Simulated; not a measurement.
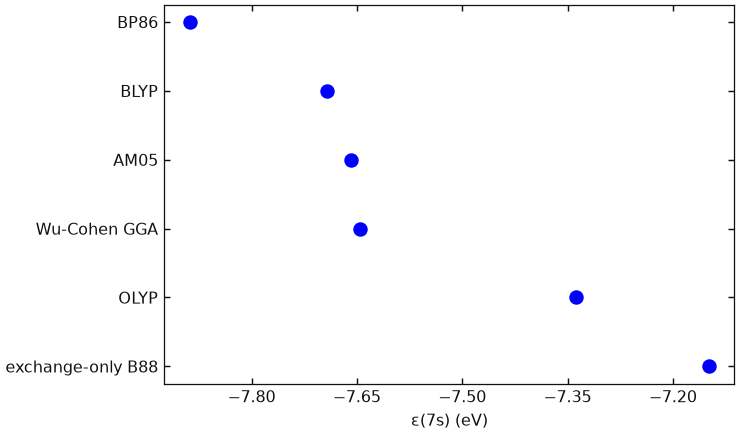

System: Ra⁺ (Z = 88, 87 electrons), configuration [Rn] 7s1. All runs are Dirac and spherical, computed with the in-house radial solver. The plot shows the eigenvalue (eV) of the 7s orbital by 6 methods.

Q: How much do the methods differ, and in which order?

A: The deepest is BP86 (−7.887) and the shallowest exchange-only B88 (−7.149), a spread of 0.738 eV. In order (eV): BP86 (−7.887), BLYP (−7.693), AM05 (−7.658), Wu-Cohen GGA (−7.645), OLYP (−7.338), exchange-only B88 (−7.149). The measured ionisation energy (NIST) is 10.1 eV, and minus the eigenvalue comes closest to it for BP86.

Run times: 6 timed runs behind this needed 0.2 to 0.22 s of wall time each (median 0.21 s), on one thread (processor not recorded).
